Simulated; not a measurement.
# VHg3: one candidate structure

Aim: relax VHg3 from this start, Cu3Au (L1_2) type (Pm-3m, No. 221), and see where it ends.

Method: DFT PBE, scalar-relativistic, plane waves, PAW.

## 1. Starting point

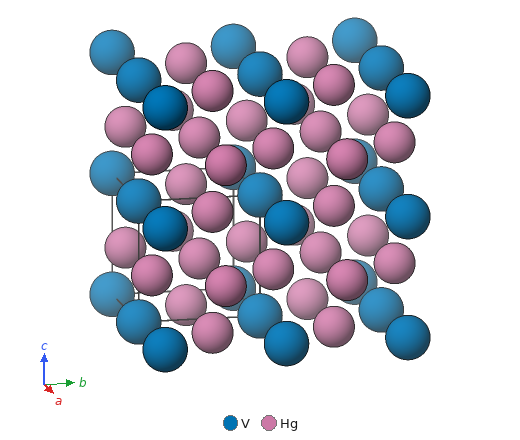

Start, viewed slightly off an axis; vanadium blue, mercury pink. 2×2×2 cells are drawn. Atoms on the faces are drawn again on the opposite ones.

Coordinates:

```xyz
4
Lattice="4.4160 0.0000 0.0000 0.0000 4.4160 0.0000 0.0000 0.0000 4.4160" Properties=species:S:1:pos:R:3 pbc="T T T"
V     0.0000    0.0000    0.0000
Hg    0.0000    2.2080    2.2080
Hg    2.2080    0.0000    2.2080
Hg    2.2080    2.2080    0.0000
```

## 2. A first look at the start

input.yaml

```yaml
crystal:
  lattice:
    - [4.4160281204, 0.0, 0.0]
    - [0.0, 4.4160281204, 0.0]
    - [0.0, 0.0, 4.4160281204]
  atoms:
    - { symbol: V, position: [0.0, 0.0, 0.0], spin: 2.0 }
    - { symbol: Hg, position: [0.0, 0.5, 0.5] }
    - { symbol: Hg, position: [0.5, 0.0, 0.5] }
    - { symbol: Hg, position: [0.5, 0.5, 0.0] }
basis:
  ecutwfc: 420
kpoints:
  mp_grid: { grid: [4, 4, 4] }
hamiltonian:
  xc: pbe
scf:
  occupations: { method: gaussian, width: 0.1 }
  lower_state_search: "off"
output:
  forces: true
  stress: true
  eigenvalues: true
  populations: true
magnetization:
  spin_polarized: true
```

Started as:

```bash
> dft run input.yaml --threads 1 --pin off --max-ram 2560MiB --backend cpu --events-out ev --progress --plain --runs-dir out
```

Standard output, cut to the lines that bear on the results:

```text
[...]
SCF converged after 13 iterations
Magnetization: 3.1455 μB (38.0727 up, 34.9273 down)
Absolute magnetization: 3.3344 μB (∫|ρ↑−ρ↓|, with the PAW one-centre terms)
Spin contamination: 0.1498 ħ² per cell (⟨S²⟩ above its minimum at these occupations)
Per-site moments (μB) at R_I (Å): [(2.8460949887576104, 1.2880739148111962), (-0.005458028271167707, 1.2880739148111962), (-0.005458028271167961, 1.2880739148111962), (-0.005458028271167283, 1.2880739148111962)]
Free energy (F): -44351.351469 eV
[...]
E sigma→0 (E₀):  -44351.345909 eV
Entropy (-TS):   -0.011119 eV (-2.780 meV/atom)
Fermi energy:    15.374324 eV
[...]
--- Forces (eV/Å), atoms counted from 1 ---
  atom   1  V     -0.00000000     0.00000000    -0.00000000
  atom   2  Hg     0.00000000    -0.00000000     0.00000000
  atom   3  Hg    -0.00000000    -0.00000000     0.00000000
  atom   4  Hg    -0.00000000    -0.00000000    -0.00000000
[...]
--- Stress (GPa, compression-positive) ---
       -1.780515       0.000000       0.000000
        0.000000      -1.780515      -0.000000
        0.000000      -0.000000      -1.780515
  P = ⅓ Tr σ = -1.7805 GPa (-17.805 kbar)
--- Band table (eV; the first three rows and the last of 20) ---
[...]
--- Löwdin populations: 4 sites ---
  site symbol       q [e]    m [muB]
     0      V     13.0418     3.2764
     1     Hg     19.4853    -0.0588
     2     Hg     19.4853    -0.0588
     3     Hg     19.4853    -0.0588
  spilling = 0.020580 (of n_electrons = 73.000000)
```

Wall time 4.6 s (1 thread of Intel Xeon at 2.80GHz (Skylake/Cascade Lake), shared host); peak memory 0.42 GiB.

Per atom:

```tsv
atom	moment in the atom's sphere (μB)	Löwdin electrons
V1	2.85	13.04
Hg2	-0.01	19.49
Hg3	-0.01	19.49
Hg4	-0.01	19.49
```

The Löwdin counts miss 1.50 of the 73 electrons, which the atomic orbitals do not span, so they are no charges.

From the probe: pressure -1.8 GPa, largest force 0.00 eV/Å, gap on this mesh none (metal). By this gap the next run takes a mesh of 10×10×10.

## 3. Relaxing cell and atoms

input.yaml

```yaml
crystal:
  lattice:
    - [4.4160281204, 0.0, 0.0]
    - [0.0, 4.4160281204, 0.0]
    - [0.0, 0.0, 4.4160281204]
  atoms:
    - { symbol: V, position: [0.0, 0.0, 0.0], spin: 3.13 }
    - { symbol: Hg, position: [0.0, 0.5, 0.5] }
    - { symbol: Hg, position: [0.5, 0.0, 0.5] }
    - { symbol: Hg, position: [0.5, 0.5, 0.0] }
basis:
  ecutwfc: 420
kpoints:
  mp_grid: { grid: [10, 10, 10] }
hamiltonian:
  xc: pbe
scf:
  occupations: { method: gaussian, width: 0.1 }
output:
  forces: true
  stress: true
  eigenvalues: true
  populations: true
magnetization:
  spin_polarized: true
relax:
  adjacent_minimum: "off"
  f_tol: 0.01
  max_steps: 80
  cell: { stress_tol: 0.05 }
```

Started as:

```bash
> dft run input.yaml --threads 1 --pin off --max-ram 2560MiB --backend cpu --events-out ev --progress --plain --runs-dir out
```

Standard output:

```text
Warning: where an SCF of this run starts from atoms to list the orders of its open shells, V (site 0, from 0) starts with 3.00 μB on its 3d shell, in the place of the 3.13 μB that the deck gives it: its open shells can hold no more by Hund's first rule. To start from spheres of the given moment, type scf.initial_density.shell_occupations: []
Warning: RAYON_NUM_THREADS=1 ignored (pool sized by the plan → 1); use --threads N
Engine: dft, x86_64-unknown-linux-gnu
Pseudopotentials: kind: paw
Pseudopotential: V, paw, valence charge 13, recommended cutoff 420 eV (normal), V.paw
Pseudopotential: Hg, paw, valence charge 20, recommended cutoff 420 eV (normal), Hg.paw
Functional definition: PBE
  parameter kappa = 0.804
  parameter beta = 0.06672455060314922
  exchange = pbe_x(kappa = kappa, mu = beta*pi^2/3)
  correlation = pbe_c(beta = beta)
Crystal: 4 atoms, lattice volume = 86.118 Å³
Basis set: ecut = 420 eV, 1743 PW (Γ), exchange–correlation on 60×60×60 points (8 copies of the dense FFT grid, shifted against one another)
Bands: 46, of which v1, the nominal top of the filled ones, is band 37 counted from 1 (36 counted from 0)
Symmetry: 48 space group operations
Space group: Pm-3m (ITA 221), of the structure as read, at distance tolerance 4.4e-5 Å
Magnetic group: BNS 221.92 (UNI 1594), of the structure as read, at distance tolerance 4.4e-5 Å
k-points: 56 of 1000
Non-local potential: V, projectors of the file, l = 0: 3, l = 1: 2, l = 2: 3, l = 3: 1
Non-local potential: Hg, projectors of the file, l = 0: 3, l = 1: 2, l = 2: 2, l = 3: 1
PAW form: soft (Blöchl's): semilocal exchange-correlation on the pseudo side does not see the compensation charge
PAW one-centre angular grid: V, 590 points (default); XC on 64 Gauss nodes
PAW one-centre angular grid: Hg, 590 points (default); XC on 64 Gauss nodes
Initial density: superposition of atomic densities (chi_scale 0.1, normalization cell)
Starting moments: Σ|m| = 3.13 μB on 1 of 4 sites
Initial wavefunctions: pseudopotential atomic-orbital guess
Functional: x = pbe(κ = 0.804, μ = 0.2195149727645171), c = pbe(β = 0.06672455060314922)
SCF iter   1: F=—  HF=-44351.346520 eV  |F-HF|=—  |Δ(HF+E_count)|=         —  Δρ=2.71e-2 (↑2.71e-2 ↓2.25e-2)  dr2=3.74e0  dr2_m=1.67e-2  M=3.063 μB ∫|m|=3.283 μB  β_m=0.30  ethr=3.10e-3  ⟨swp⟩=5.9  Hψ=16513  notcnv=0  defer=13
Mixer restart at iter 1: flushing history
preconditioner: auto → Kerker (q_TF=auto, 2.654 Å⁻¹)  [metal: Δε(μ)=0.013 eV  Ē_g=9.226 eV  σ=0.100 eV  W_gap=0.07  n_scr=26 (ndim 8)  ℏωp=25.6 eV  f_vac=0.000  D(μ)=2.21/eV (n_scr^D=18)]
spin=Collinear: Kerker preconditioning applied to the charge; magnetization (m = ρ↑ − ρ↓) channel mixes plain (no charge-response kernel on spin).
SCF iter   2: F=—  HF=-44351.561484 eV  |F-HF|=—  |Δ(HF+E_count)|=   2.15e-1  Δρ=1.84e-2 (↑1.84e-2 ↓1.58e-2)  dr2=2.11e0  dr2_m=7.83e-3  M=3.079 μB ∫|m|=3.317 μB  β_m=0.62  ethr=3.10e-3  ⟨swp⟩=2.0  Hψ=6723  notcnv=0  defer=337
SCF iter   3: F=—  HF=-44351.440254 eV  |F-HF|=—  |Δ(HF+E_count)|=   1.21e-1  Δρ=5.08e-3 (↑5.08e-3 ↓4.18e-3)  dr2=1.78e-1  dr2_m=6.99e-4  M=3.132 μB ∫|m|=3.414 μB  β_m=0.81  ethr=2.90e-3  ⟨swp⟩=2.6  Hψ=8054  notcnv=0  defer=347
SCF iter   4: F=—  HF=-44351.403686 eV  |F-HF|=—  |Δ(HF+E_count)|=         —  Δρ=9.67e-3 (↑9.67e-3 ↓1.74e-3)  dr2=8.93e-2  dr2_m=1.78e-2  M=3.032 μB ∫|m|=3.297 μB  β_m=0.81  ethr=2.44e-4  ⟨swp⟩=2.1  Hψ=7017  notcnv=0  defer=319
Mixer restart at iter 4: flushing history
SCF iter   5: F=—  HF=-44351.431471 eV  |F-HF|=—  |Δ(HF+E_count)|=   2.78e-2  Δρ=2.69e-3 (↑2.69e-3 ↓1.22e-3)  dr2=3.52e-3  dr2_m=1.62e-3  M=3.062 μB ∫|m|=3.327 μB  β_m=0.74  ethr=1.22e-4  ⟨swp⟩=2.0  Hψ=9140  notcnv=0  defer=319
SCF iter   6: F=—  HF=-44351.427495 eV  |F-HF|=—  |Δ(HF+E_count)|=   3.98e-3  Δρ=9.82e-4 (↑9.82e-4 ↓5.59e-4)  dr2=3.14e-3  dr2_m=7.11e-5  M=3.045 μB ∫|m|=3.307 μB  β_m=0.86  ethr=4.82e-6  ⟨swp⟩=2.0  Hψ=9539  notcnv=0  defer=319
SCF iter   7: F=—  HF=-44351.427281 eV  |F-HF|=—  |Δ(HF+E_count)|=   2.13e-4  Δρ=1.21e-3 (↑1.21e-3 ↓2.44e-4)  dr2=1.42e-3  dr2_m=3.13e-4  M=3.060 μB ∫|m|=3.323 μB  β_m=0.93  ethr=4.30e-6  ⟨swp⟩=2.0  Hψ=8439  notcnv=0  defer=319
SCF iter   8: F=—  HF=-44351.427303 eV  |F-HF|=—  |Δ(HF+E_count)|=   2.14e-5  Δρ=6.77e-4 (↑6.77e-4 ↓1.34e-4)  dr2=4.77e-4  dr2_m=8.95e-5  M=3.058 μB ∫|m|=3.320 μB  β_m=0.97  ethr=1.94e-6  ⟨swp⟩=1.5  Hψ=5263  notcnv=0  defer=319
SCF iter   9: F=—  HF=-44351.427249 eV  |F-HF|=—  |Δ(HF+E_count)|=   5.43e-5  Δρ=2.22e-4 (↑2.22e-4 ↓4.17e-5)  dr2=5.71e-5  dr2_m=1.02e-5  M=3.055 μB ∫|m|=3.317 μB  β_m=0.90  ethr=6.53e-7  ⟨swp⟩=2.0  Hψ=7165  notcnv=0  defer=320
SCF iter  10: F=—  HF=-44351.427246 eV  |F-HF|=—  |Δ(HF+E_count)|=   2.20e-6  Δρ=2.09e-5 (↑2.09e-5 ↓8.86e-6)  dr2=5.60e-7  dr2_m=8.23e-8  M=3.054 μB ∫|m|=3.315 μB  β_m=0.87  ethr=7.83e-8  ⟨swp⟩=2.0  Hψ=7464  notcnv=0  defer=320
SCF iter  11: F=—  HF=-44351.427246 eV  |F-HF|=—  |Δ(HF+E_count)|=   8.77e-8  Δρ=4.96e-6 (↑4.96e-6 ↓3.24e-6)  dr2=9.23e-8  dr2_m=2.70e-9  M=3.054 μB ∫|m|=3.315 μB  β_m=0.94  ethr=7.67e-10  ⟨swp⟩=2.0  Hψ=7807  notcnv=0  defer=320
SCF iter  12: F=-44351.427246 eV  HF=-44351.427246 eV  |F-HF|=2.69e-9  |Δ(HF+E_count)|=   9.02e-9  Δρ=1.64e-6 (↑1.64e-6 ↓8.80e-7)  dr2=6.08e-9  dr2_m=2.64e-10  M=3.054 μB ∫|m|=3.315 μB  ethr=1.26e-10  ⟨swp⟩=8.0  Hψ=18265  notcnv=0
SCF 1 converged in 12 iterations: F = -44351.427246 eV  dr2 = 6.08e-9
relax step   1: F+E_penalty+E_count = -44351.42724626 eV  Δ(F+E_penalty+E_count) = +0.000e0 eV  max|allowed force component| = 5.437e-29 eV/Å  Δτ_max = 0.0000 Å  P = -1.817 GPa  Ω = 86.118 Å³  (12 SCF iters, dr2 threshold 1.00e-7 eV, accepted)
[... 18 lines left out ...]
relax step   2: F+E_penalty+E_count = -44351.44066245 eV  Δ(F+E_penalty+E_count) = -1.342e-2 eV  max|allowed force component| = 1.888e-29 eV/Å  Δτ_max = 0.0000 Å  P = +0.889 GPa  Ω = 82.454 Å³  energy of the carried Pulay correction = +1.144e-3 eV  (9 SCF iters, dr2 threshold 4.00e-7 eV, accepted)
[... 15 lines left out ...]
relax step   3: F+E_penalty+E_count = -44351.44321983 eV  Δ(F+E_penalty+E_count) = -2.557e-3 eV  max|allowed force component| = 2.546e-29 eV/Å  Δτ_max = 0.0000 Å  P = -0.070 GPa  Ω = 83.623 Å³  energy of the carried Pulay correction = +7.739e-4 eV  (9 SCF iters, dr2 threshold 4.00e-7 eV, accepted)
[... 13 lines left out ...]
relax step   4: F+E_penalty+E_count = -44351.44326665 eV  Δ(F+E_penalty+E_count) = -4.682e-5 eV  max|allowed force component| = 6.337e-29 eV/Å  Δτ_max = 0.0000 Å  P = -0.002 GPa  Ω = 83.536 Å³  energy of the carried Pulay correction = +8.011e-4 eV  (8 SCF iters, dr2 threshold 1.23e-8 eV, accepted)
[... 14 lines left out ...]
relax step   5: F+E_penalty+E_count = -44351.44242585 eV  Δ(F+E_penalty+E_count) = +8.408e-4 eV  max|allowed force component| = 5.312e-29 eV/Å  Δτ_max = 0.0000 Å  P = +0.001 GPa  Ω = 83.536 Å³  stress off target by 7.46e-4 GPa  SCF on the basis re-selected at this cell (its energy is not comparable with the rows above)  (9 SCF iters)
basis re-selected at this cell: Δ(F+E_penalty+E_count) = +8.408e-4 eV, ΔP = +0.003 GPa vs the last step (what re-selecting the basis moved, of the pressure what is left beyond the Pulay correction that the steps carried, after the strain that the cell walked since its last selection, with what the two solves' SCF thresholds leave and, on support functions, any second-order correction that the steps lacked; it is no measure of the basis error at this ecutwfc). This SCF's stress stands 7.46e-4 GPa from its target on what of the cell is left free (relax.cell.stress_tol is 5.00e-2 GPa) and its largest allowed force component is 5.31e-29 eV/Å (relax.f_tol is 1.00e-2 eV/Å): within both
SCF converged after 9 iterations
Magnetization: 3.0110 μB (38.0055 up, 34.9945 down)
Absolute magnetization: 3.2710 μB (∫|ρ↑−ρ↓|, with the PAW one-centre terms)
Spin contamination: 0.1484 ħ² per cell (⟨S²⟩ above its minimum at these occupations)
Per-site moments (μB) at R_I (Å): [(2.76571246681148, 1.2750701104336273), (-0.014025235858723178, 1.2750701104336273), (-0.014025235858723582, 1.2750701104336273), (-0.014025235858723381, 1.2750701104336273)]
Free energy (F): -44351.442426 eV
Harris-Foulkes:  -44351.442426 eV  (|F-HF|=1.46e-11)
Internal energy: -44351.432974 eV  (E = F + TS)
E sigma→0 (E₀):  -44351.437700 eV
Entropy (-TS):   -0.009452 eV (-2.363 meV/atom)
Fermi energy:    15.843812 eV
--- Per-component energies (eV) ---
  E_band       = -1286.715563
  E_kinetic    = 2144.589870
  E_local      = -8340.227081  (includes V_loc(G=0)·N_el)
  E_nonlocal   = 174.809548
  E_hartree    = 3605.287842
  E_xc         = -791.348316
  E_vxc        = -951.873037  (∫ρ·V_xc dr)
  E_paw        = -30947.823248  (= ΣΔE_a)
  E_vpaw       = -1524.593574  (= ΣTr[D̂ρ^β])
  E_aug_tail   = 0.003033  (compensation charges beyond the density's cutoff)
  E_ewald      = -10196.724622
  E_smearing   = -0.009452  (= −TS)
  E_closure    = 0.000000  (closes the sum)
  Σ components = -44351.442426   (vs F -44351.442426, Δ=0.00e0)
--- Forces (eV/Å), atoms counted from 1 ---
  atom   1  V      0.00000000     0.00000000     0.00000000
  atom   2  Hg    -0.00000000    -0.00000000     0.00000000
  atom   3  Hg    -0.00000000    -0.00000000    -0.00000000
  atom   4  Hg    -0.00000000     0.00000000     0.00000000
  max |Σ_I F_I| component: 1.64e-28 eV/Å
--- Stress (GPa, compression-positive) ---
        0.000746      -0.000000      -0.000000
       -0.000000       0.000746       0.000000
       -0.000000       0.000000       0.000746
  P = ⅓ Tr σ = 0.0007 GPa (0.007 kbar)
--- Band table (eV; the first three rows and the last of 112) ---
  k-point 0 ↑: bands = ["-99.4675", "-99.4652", "-99.4652", "-49.1681", "-47.9231", "-47.9231", "-47.9231", "-47.9012", "-47.9012", "-47.9012", "-47.8801", "-47.8801", "-47.8801", "-23.0503", "-23.0503", "-23.0503", "6.1874", "7.2363", "7.4342", "7.4342", "7.4342", "7.6512", "7.6512", "8.7385", "8.7385", "8.7385", "9.2742", "9.2742", "9.6814", "9.8878", "9.8878", "9.8878", "14.5368", "14.5368", "15.4657", "15.4657", "15.4657", "15.8165", "15.8165", "15.8165", "17.7538", "17.7538", "20.4314", "23.0171", "23.0171", "23.0171"]
[... 3 lines left out ...]
--- Relaxed structure (4 steps of the walk, 4 accepted, 1 SCFs on fresh bases) ---
  F+E_penalty+E_count = -44351.44242585 eV   max|allowed force component| = 5.312e-29 eV/Å   (the final SCF, on the basis selected at the relaxed cell)
  cell:  # Å, volume = 83.5363 Å³
    - [4.371445922792233, 6.419766481290786e-34, -1.283953296258157e-34]
    - [6.419766481290786e-34, 4.371445922792233, 0.0]
    - [-3.851859888774472e-34, 0.0, 4.371445922792233]
  atoms:
    - { symbol: V, position: [-1.3060965172407004e-35, 1.7036041527220276e-37, -1.1357361019331294e-37] }
    - { symbol: Hg, position: [9.199462425693063e-36, 0.49999999999999994, 0.49999999999999994] }
    - { symbol: Hg, position: [0.49999999999999994, 1.7036041532178146e-37, 0.49999999999999994] }
    - { symbol: Hg, position: [0.49999999999999994, 0.49999999999999994, 7.950152713366633e-37] }
--- Löwdin populations: 4 sites ---
  site symbol       q [e]    m [muB]
     0      V     13.0627     3.1769
     1     Hg     19.4763    -0.0590
     2     Hg     19.4763    -0.0590
     3     Hg     19.4763    -0.0590
  spilling = 0.020661 (of n_electrons = 73.000000)
```

Wall time 98 s (1 thread of Intel Xeon at 2.80GHz (Skylake/Cascade Lake), shared host); peak memory 0.64 GiB.

Step by step:

| step | energy from step 1 (eV/cell) | largest force component (eV/Å) | pressure (GPa) | volume (Å³) |
| --- | --- | --- | --- | --- |
| 1 | 0.0000 | 0.0000 | -1.82 | 86.12 |
| 2 | -0.0134 | 0.0000 | 0.89 | 82.45 |
| 3 | -0.0160 | 0.0000 | -0.07 | 83.62 |
| 4 | -0.0160 | 0.0000 | 0.00 | 83.54 |
| 5 | -0.0152 | 0.0000 | 0.00 | 83.54 |

Step 1 is the start. Step 5 repeats the geometry before it on a plane-wave basis chosen anew for that cell, so its energy need not be comparable with the rows above.

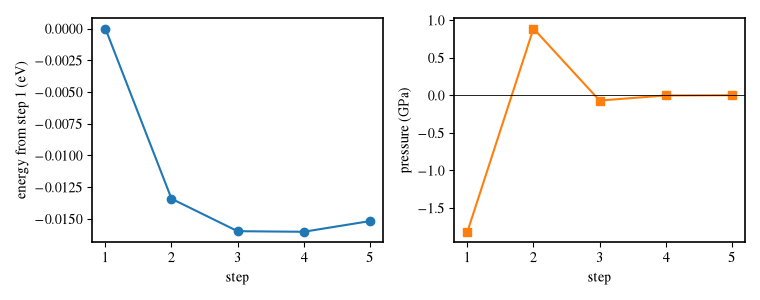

Energy and pressure along the relaxation.

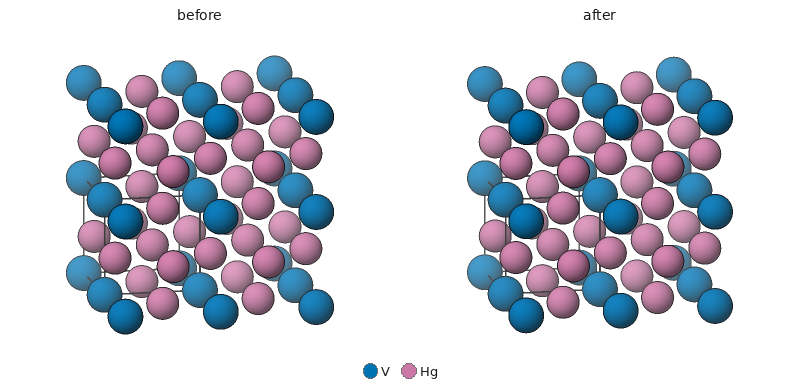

The structure before (left) and after (right) the relaxation, drawn at the same scale. The change is too small to see at this scale.

|  | before | after | change |
| --- | --- | --- | --- |
| a (Å) | 4.416 | 4.371 | -1.0 % |
| b (Å) | 4.416 | 4.371 | -1.0 % |
| c (Å) | 4.416 | 4.371 | -1.0 % |
| volume (Å³/atom) | 21.53 | 20.88 | -3.0 % |
| shortest distance (Å) | 3.123 | 3.091 | -1.0 % |
| space group (0.01 Å) | Pm-3m | Pm-3m | same |

The run keeps the 48 symmetry operations of the start, so it could not have lowered the symmetry.

Per atom:

```tsv
atom	moment in the atom's sphere (μB)	Löwdin electrons
V1	2.77	13.06
Hg2	-0.01	19.48
Hg3	-0.01	19.48
Hg4	-0.01	19.48
```

The Löwdin counts miss 1.51 of the 73 electrons, which the atomic orbitals do not span, so they are no charges.

## 4. Results

Formation energies count from the elements, computed with the same settings in runs not shown here.

| quantity | value |
| --- | --- |
| cell | a = 4.371 Å, b = 4.371 Å, c = 4.371 Å, α = 90.00°, β = 90.00°, γ = 90.00° |
| space group | Pm-3m (No. 221) |
| volume | 20.88 Å³/atom |
| gap on the mesh | none (metal) |
| formation energy from the elements | +0.325 eV/atom |
| largest moment | 2.77 μB |

In words: The space group stayed Pm-3m, and from the first guess the volume went from 21.53 to 20.88 Å³/atom. The formation energy of +0.32 eV/atom is positive, so the elements lie lower than this structure; another structure of the compound can lie lower. The runs treat Hg without spin-orbit coupling.
